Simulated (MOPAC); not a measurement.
**Run report: NiP2HBrF6, property calculation**

System: NiP2HBrF6 (trans-NiH(PF3)2Br).
Method: PM6-D3, closed shell, dispersion D3, COSMO solvent water (MOPAC 23.2.5).

The geometry was optimised with PM6-D3.

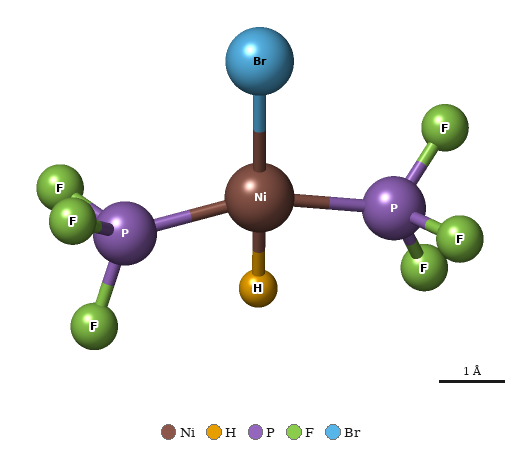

Figure 1. The structure as given in the input (ball-and-stick view, seen at a tilt). Sticks mark near contacts. Bond lengths as drawn: Br–Ni 2.54 Å, F–P 1.54 to 1.55 Å, H–Ni 1.70 Å and Ni–P 2.16 Å.

## Input (brf6hnip2.mop)
```
PL BONDS DISP EPS=78.4 SINGLET 1SCF PM6-D3 AUX(PRECISION=9) THREADS=1
properties of BrF6HNiP2
[H][Ni]([Br])(<-[P](F)(F)F)<-[P](F)(F)F
Ni    -0.188455 +1     0.002321 +1     0.021034 +1
H      1.508704 +1    -0.031101 +1    -0.033801 +1
P      0.276480 +1     2.114675 +1     0.005484 +1
F     -0.514654 +1     3.090987 +1    -0.907716 +1
F      1.672445 +1     2.643508 +1    -0.381380 +1
F      0.126810 +1     2.927812 +1     1.314074 +1
Br    -2.730109 +1     0.026968 +1     0.088588 +1
P      0.209311 +1    -2.123396 +1     0.025692 +1
F     -0.665571 +1    -3.084347 +1     0.878657 +1
F      1.561372 +1    -2.705313 +1     0.484914 +1
F      0.104135 +1    -2.911036 +1    -1.301265 +1
```

Hardware: 1 thread of Arm Neoverse N1, 54 GiB of memory available, shared host.

Launched with:
```bash
mopac brf6hnip2.mop
```

## The program's output
```
MOPAC v23.2.5
PM6-D3 CALCULATION RESULTS

 *  PM6-D3     - CORRECT DISPERSION USING D3 METHOD
 *  SINGLET    - SPIN STATE DEFINED AS A SINGLET
 *  EPS=78.4   - USE COSMO IMPLICIT SOLVATION MODEL
 *  1SCF       - DO 1 SCF AND THEN STOP
 *  THREADS=1  - MULTI-THREADING NOT USED
 *  AUX        - OUTPUT AUXILIARY INFORMATION
 *  DISP       - PRINT DISPERSION AND HYDROGEN BOND ENERGIES
 *  BONDS      - FINAL BOND-ORDER MATRIX TO BE PRINTED
 *  PL         - MONITOR CONVERGENCE IN DENSITY MATRIX
PL BONDS DISP EPS=78.4 SINGLET 1SCF PM6-D3 AUX(PRECISION=9) THREADS=1
 properties of BrF6HNiP2
 [H][Ni]([Br])(<-[P](F)(F)F)<-[P](F)(F)F
   ATOM   CHEMICAL          X               Y               Z
  NUMBER   SYMBOL      (ANGSTROMS)     (ANGSTROMS)     (ANGSTROMS)

     1      Ni         -0.18845500  *   0.00232100  *   0.02103400  *
     2       H          1.50870400  *  -0.03110100  *  -0.03380100  *
     3       P          0.27648000  *   2.11467500  *   0.00548400  *
     4       F         -0.51465400  *   3.09098700  *  -0.90771600  *
     5       F          1.67244500  *   2.64350800  *  -0.38138000  *
     6       F          0.12681000  *   2.92781200  *   1.31407400  *
     7      Br         -2.73010900  *   0.02696800  *   0.08858800  *
     8       P          0.20931100  *  -2.12339600  *   0.02569200  *
     9       F         -0.66557100  *  -3.08434700  *   0.87865700  *
    10       F          1.56137200  *  -2.70531300  *   0.48491400  *
    11       F          0.10413500  *  -2.91103600  *  -1.30126500  *

          CARTESIAN COORDINATES

    NO.       ATOM           X           Y           Z

     1        Ni         -0.1885      0.0023      0.0210
     2         H          1.5087     -0.0311     -0.0338
     3         P          0.2765      2.1147      0.0055
     4         F         -0.5147      3.0910     -0.9077
     5         F          1.6724      2.6435     -0.3814
     6         F          0.1268      2.9278      1.3141
     7        Br         -2.7301      0.0270      0.0886
     8         P          0.2093     -2.1234      0.0257
     9         F         -0.6656     -3.0843      0.8787
    10         F          1.5614     -2.7053      0.4849
    11         F          0.1041     -2.9110     -1.3013

           Empirical Formula: H Ni P2 F6 Br  =    11 atoms

      MOLECULAR POINT GROUP   :   C2

 SINGLET STATE CALCULATION

      RHF CALCULATION, NO. OF DOUBLY OCCUPIED LEVELS = 35

 ITERATION   1 PLS= 0.100E+01 0.000E+00 ENERGY     4265.198609 DELTAE 4165.1986094
 ITERATION   2 PLS= 0.120E+01 0.000E+00 ENERGY     -299.024702 DELTAE-4564.2233115
 ITERATION   3 PLS= 0.130E+00 0.000E+00 ENERGY     -410.588653 DELTAE -111.5639510
 ITERATION   4 PLS= 0.116E+00 0.000E+00 ENERGY     -673.861684 DELTAE -263.2730307
 ITERATION   5 PLS= 0.615E-01 0.000E+00 ENERGY     -498.832507 DELTAE  175.0291767
 ITERATION   6 PLS= 0.472E-01 0.000E+00 ENERGY     -506.404488 DELTAE   -7.5719804
 ITERATION   7 PLS= 0.108E+00 0.000E+00 ENERGY     -515.697699 DELTAE   -9.2932111
 ITERATION   8 PLS= 0.137E+00 0.000E+00 ENERGY     -504.204848 DELTAE   11.4928509
 ITERATION   9 PLS= 0.645E-01 0.000E+00 ENERGY     -509.828006 DELTAE   -5.6231583
 ITERATION  10 PLS= 0.226E-01 0.000E+00 ENERGY     -516.175719 DELTAE   -6.3477127
 ITERATION  11 PLS= 0.377E-02 0.000E+00 ENERGY     -513.579311 DELTAE    2.5964076
 ITERATION  12 PLS= 0.122E-02 0.000E+00 ENERGY     -513.580502 DELTAE   -0.0011910
 ITERATION  13 PLS= 0.534E-03 0.000E+00 ENERGY     -513.580916 DELTAE   -0.0004137
 ITERATION   1 PLS= 0.159E-03 0.000E+00 ENERGY     -531.871223 DELTAE -631.8712232
 ITERATION   2 PLS= 0.859E-01 0.000E+00 ENERGY     -536.416704 DELTAE   -4.5454809
 ITERATION   3 PLS= 0.438E-01 0.000E+00 ENERGY     -537.427937 DELTAE   -1.0112334
 ITERATION   4 PLS= 0.262E-01 0.000E+00 ENERGY     -538.468488 DELTAE   -1.0405510
 ITERATION   5 PLS= 0.498E-02 0.000E+00 ENERGY     -537.897945 DELTAE    0.5705429
 ITERATION   6 PLS= 0.320E-02 0.000E+00 ENERGY     -537.904096 DELTAE   -0.0061510
 ITERATION   7 PLS= 0.212E-02 0.000E+00 ENERGY     -537.918983 DELTAE   -0.0148862
 ITERATION   8 PLS= 0.355E-03 0.000E+00 ENERGY     -537.909915 DELTAE    0.0090676
 ITERATION   9 PLS= 0.251E-03 0.000E+00 ENERGY     -537.910030 DELTAE   -0.0001148
 ITERATION  10 PLS= 0.178E-03 0.000E+00 ENERGY     -537.910405 DELTAE   -0.0003753
 ITERATION  11 PLS= 0.549E-04 0.000E+00 ENERGY     -537.910164 DELTAE    0.0002410

 -------------------------------------------------------------------------------
 PL BONDS DISP EPS=78.4 SINGLET 1SCF PM6-D3 AUX(PRECISION=9) THREADS=1
 properties of BrF6HNiP2
 [H][Ni]([Br])(<-[P](F)(F)F)<-[P](F)(F)F

     1SCF WAS SPECIFIED, SO BFGS WAS NOT USED
     SCF FIELD WAS ACHIEVED

                              PM6-D3 CALCULATION

          FINAL HEAT OF FORMATION =       -537.91017 KCAL/MOL =   -2250.61614 KJ/MOL

          TOTAL ENERGY            =     -88878.79147 KCAL/MOL = ELECTRONIC ENERGY + CORE-CORE REPULSION + SOLVATION ENERGY
          ENERGY OF ATOMS         =      88344.96903 KCAL/MOL
                              SUM =       -533.82244 KCAL/MOL
          DISPERSION ENERGY       =         -4.06192 KCAL/MOL
          H-BOND ENERGY           =         -0.02581 KCAL/MOL
                              SUM =       -537.91017 KCAL/MOL = FINAL HEAT OF FORMATION

          VAN DER WAALS AREA      =        195.56 SQUARE ANGSTROMS

          TOTAL ENERGY            =      -3854.14918 EV
          ELECTRONIC ENERGY       =      -3079.80156 EV
          CORE-CORE REPULSION     =       -774.34762 EV

          DIELECTRIC ENERGY       =         -1.45011 EV
          COSMO AREA              =        195.56 SQUARE ANGSTROMS
          COSMO VOLUME            =        195.23 CUBIC ANGSTROMS

          IONIZATION POTENTIAL    =          9.398608 EV
          HOMO LUMO ENERGIES (EV) =         -9.399 -0.618
          NO. OF FILLED LEVELS    =         35
          MOLECULAR WEIGHT        =        315.5598         POINT GROUP:  C2

          MOLECULAR DIMENSIONS (Angstroms)

            Atom       Atom       Distance
            F     9    F     4     6.43029
            F    10   Br     7     4.37091
            F    11    F     6     4.11135

          SCF CALCULATIONS        =          2

          WALL-CLOCK TIME         =      0.051 SECONDS
          COMPUTATION TIME        =      0.051 SECONDS

   ATOM   CHEMICAL          X               Y               Z
  NUMBER   SYMBOL      (ANGSTROMS)     (ANGSTROMS)     (ANGSTROMS)

     1      Ni         -0.18845500  *   0.00232100  *   0.02103400  *
     2       H          1.50870400  *  -0.03110100  *  -0.03380100  *
     3       P          0.27648000  *   2.11467500  *   0.00548400  *
     4       F         -0.51465400  *   3.09098700  *  -0.90771600  *
     5       F          1.67244500  *   2.64350800  *  -0.38138000  *
     6       F          0.12681000  *   2.92781200  *   1.31407400  *
     7      Br         -2.73010900  *   0.02696800  *   0.08858800  *
     8       P          0.20931100  *  -2.12339600  *   0.02569200  *
     9       F         -0.66557100  *  -3.08434700  *   0.87865700  *
    10       F          1.56137200  *  -2.70531300  *   0.48491400  *
    11       F          0.10413500  *  -2.91103600  *  -1.30126500  *

                             CARTESIAN COORDINATES

   1   Ni       -0.188455000     0.002321000     0.021034000
   2    H        1.508704000    -0.031101000    -0.033801000
   3    P        0.276480000     2.114675000     0.005484000
   4    F       -0.514654000     3.090987000    -0.907716000
   5    F        1.672445000     2.643508000    -0.381380000
   6    F        0.126810000     2.927812000     1.314074000
   7   Br       -2.730109000     0.026968000     0.088588000
   8    P        0.209311000    -2.123396000     0.025692000
   9    F       -0.665571000    -3.084347000     0.878657000
  10    F        1.561372000    -2.705313000     0.484914000
  11    F        0.104135000    -2.911036000    -1.301265000

           Empirical Formula: H Ni P2 F6 Br  =    11 atoms

      MOLECULAR POINT GROUP   :   C2

                  EIGENVALUES
 -42.57739 -42.56408 -42.44239 -42.43513 -42.10311 -42.07845 -28.87031 -23.23405
 -22.18754 -19.67562 -18.81651 -18.79267 -18.78754 -18.77411 -18.40277 -17.30845
 -17.29183 -17.27136 -17.25008 -16.70836 -16.70337 -16.11603 -15.91684 -15.90771
 -15.88314 -15.87527 -12.25770 -11.31186 -10.68349 -10.38884 -10.01319  -9.89398
  -9.52844  -9.52296  -9.39861  -0.61772   0.72360   0.79137   1.04372   1.19472
   1.47928   2.11438   3.37978  14.26050  15.25298  15.36273 109.30427 110.37598
 110.44741 110.71413 110.88870 111.10026 111.18837 112.52298 113.24813 114.05822
 118.90463 118.96112 119.23306 119.48059 119.75249

              NET ATOMIC CHARGES AND DIPOLE CONTRIBUTIONS

  ATOM NO.   TYPE          CHARGE      No. of ELECS.   s-Pop       p-Pop       d-Pop
    1         Ni          -0.197866       10.1979     0.89231     0.25011     9.05545
    2          H           0.153301        0.8467     0.84670
    3          P           1.404292        3.5957     1.39549     2.14136     0.05887
    4          F          -0.349648        7.3496     1.96242     5.38723
    5          F          -0.316892        7.3169     1.96110     5.35579
    6          F          -0.332617        7.3326     1.96189     5.37072
    7         Br          -0.766018        7.7660     1.99505     5.76912     0.00185
    8          P           1.403623        3.5964     1.39448     2.14291     0.05899
    9          F          -0.352838        7.3528     1.96250     5.39033
   10          F          -0.316201        7.3162     1.96109     5.35511
   11          F          -0.329135        7.3291     1.96176     5.36738
 DIPOLE           X         Y         Z       TOTAL
 POINT-CHG.    11.319    -0.131    -0.323    11.325
 HYBRID        -0.732     0.011     0.030     0.732
 SUM           10.587    -0.119    -0.293    10.592

          ATOMIC ORBITAL ELECTRON POPULATIONS

     Atom    s        px        py        pz      x^2-y^2     xz        z^2       yz        xy
    1 Ni   0.89231   0.10070   0.14384   0.00557   1.20587   1.99259   1.95861   1.94805   1.95032
    2  H   0.84670
    3  P   1.39549   0.64326   0.90049   0.59760   0.01159   0.01093   0.01176   0.01183   0.01275
    4  F   1.96242   1.83550   1.76175   1.78998
    5  F   1.96110   1.52753   1.90211   1.92616
    6  F   1.96189   1.95776   1.81841   1.59455
    7 Br   1.99505   1.77693   1.99540   1.99679   0.00066   0.00016   0.00032   0.00003   0.00069
    8  P   1.39448   0.63813   0.90550   0.59928   0.01114   0.01115   0.01184   0.01162   0.01324
    9  F   1.96250   1.80701   1.77039   1.81294
   10  F   1.96109   1.55462   1.88777   1.91272
   11  F   1.96176   1.95958   1.82658   1.58122

          BONDING CONTRIBUTION OF EACH M.O.

  0.2167  0.2162  0.2124  0.2138  0.2370  0.2348  0.0472  1.2097  1.2145  1.0075
  0.8689  0.8468  0.8739  0.8716  0.2677  0.1286  0.1204  0.1237  0.1248  0.0781
  0.0782  0.8543  0.6740  0.6811  0.6852  0.6835  0.9761  1.2035  0.1330  0.0103
  0.1538  1.1776  0.0170  0.2068  0.0643 -2.4278 -1.9121 -1.6914 -1.7728 -1.7488
 -2.0450 -1.8495 -1.9442 -0.0328 -0.3372 -0.4922 -0.0365 -0.0350 -0.0445 -0.0475
 -0.0425 -0.0492 -0.0526 -0.0456 -0.0478 -0.0358 -0.0022 -0.0023 -0.0031 -0.0053
 -0.0092

            (VALENCIES)   BOND ORDERS

     1 Ni     (2.549)     2  H 0.797     8  P 0.659     3  P 0.658     7 Br 0.278     9  F 0.037     4  F 0.035
                          6  F 0.028    11  F 0.026    10  F 0.016     5  F 0.016

     2  H     (0.976)     1 Ni 0.797     7 Br 0.069     8  P 0.048     3  P 0.046

     3  P     (3.443)     5  F 0.881     6  F 0.866     4  F 0.841     1 Ni 0.658     8  P 0.108     2  H 0.046
                          7 Br 0.028

     4  F     (0.963)     3  P 0.841     5  F 0.040     6  F 0.037     1 Ni 0.035

     5  F     (0.995)     3  P 0.881     4  F 0.040     6  F 0.040     1 Ni 0.016

     6  F     (0.979)     3  P 0.866     5  F 0.040     4  F 0.037     1 Ni 0.028

     7 Br     (0.422)     1 Ni 0.278     2  H 0.069     8  P 0.029     3  P 0.028

     8  P     (3.447)    10  F 0.882    11  F 0.871     9  F 0.836     1 Ni 0.659     3  P 0.108     2  H 0.048
                          7 Br 0.029

     9  F     (0.960)     8  P 0.836    10  F 0.040    11  F 0.037     1 Ni 0.037

    10  F     (0.996)     8  P 0.882     9  F 0.040    11  F 0.040     1 Ni 0.016

    11  F     (0.982)     8  P 0.871    10  F 0.040     9  F 0.037     1 Ni 0.026

 *                    *
 * JOB ENDED NORMALLY *
 *                    *

 TOTAL JOB TIME:             0.07 SECONDS

 == MOPAC DONE ==
```

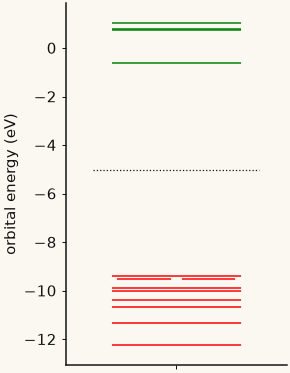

Figure 2. Orbital energies near the frontier; the dotted line parts filled from empty levels, and levels within 0.02 eV of each other stand side by side. Highest filled −9.40 eV, lowest empty −0.62 eV, 8.78 eV apart.

## Summary

| quantity | value |
| --- | --- |
| outcome | converged |
| total energy | −141.637370 hartree |
| dispersion energy | −0.006473 hartree |
| heat of formation | −537.91 kcal/mol |
| basis functions | 61 |
| HOMO | −9.40 eV |
| LUMO | −0.62 eV |
| dipole moment | 10.59 D |
| peak memory | 0.071 GiB |

MOPAC's energies along a path are heats of formation.
